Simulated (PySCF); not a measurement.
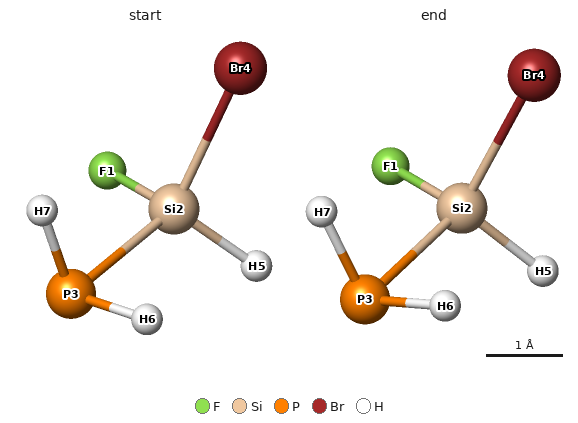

The structure of SiPH3BrF before (left) and after (right) a relaxation, at one scale.

A ball-and-stick model, seen from a free direction.

The start comes from GFN2-xTB.

Level of theory: PBE0-D3(BJ)/def2-SVP geometry optimisation, gas phase in PySCF 2.14.0, density-fitted response routines. 

Q: Summarise the run.

A: The atom that moves furthest after the best rigid fit is H6 (0.23 Å). By element the largest moves are H 0.23 Å, Br 0.17 Å, P 0.10 Å, F 0.10 Å, Si 0.03 Å. Among the contacts that change: P3–H6 1.386 → 1.430 Å, Si2–H5 1.448 → 1.485 Å, F1–Si2 1.603 → 1.620 Å, Si2–P3 2.231 → 2.246 Å. Among the angles between lasting bonds that change: P3–Si2–H5 116.3° → 111.3°, F1–Si2–Br4 103.4° → 107.2°, Si2–P3–H6 94.1° → 91.4°. Over 8 geometry steps the energy falls by 2.45 kcal/mol. The largest force component goes from 0.98 to 0.014 eV/Å. The forces were under the threshold at step 3 (counted from 0), but the run went on from there.

Cost: the PBE0-D3(BJ)/def2-SVP geometry optimisation behind this (7 atoms in its input) took 31 s of wall time on one thread (processor not recorded).
